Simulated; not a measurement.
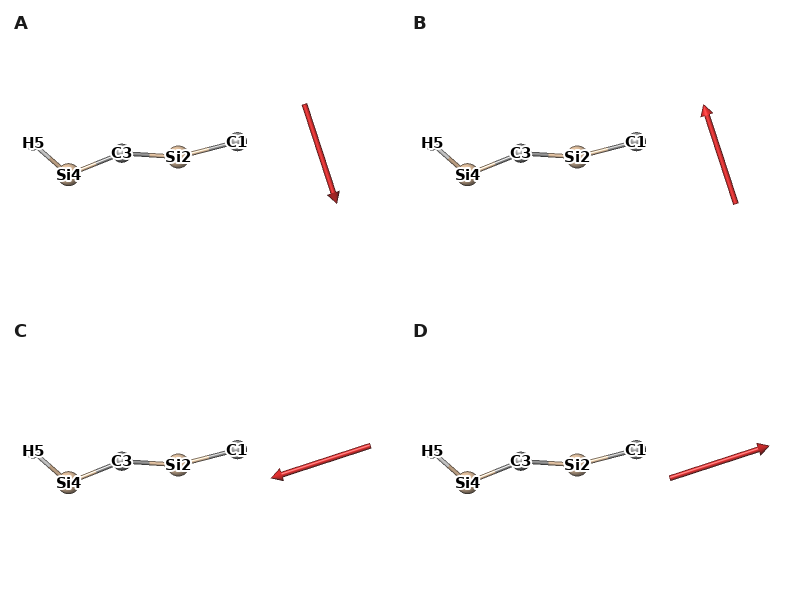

The same molecule four times, each with an arrow. The species is neutral and a spin doublet. The computed structure is the end point of a PBE0-D4/def2-TZVP optimisation. No frequency run is at hand to confirm it as a minimum. Properties computed with UKS PBE0-D4/def2-TZVP.

**Which arrow points along the dipole moment, from the negative to the positive end?**

C. The dipole moment is 3.95 D; it points from the side of C1 to the side of H5 (the outermost atoms at the two ends).

The determinant isn't a pure spin state (⟨S²⟩ up to 1.49).

Cost: the PBE0-D4/def2-TZVP run behind this (5 atoms in its input) took 2 min on 2 threads of Arm Neoverse V1. The host was shared, so the time is rough. The program was a development build.
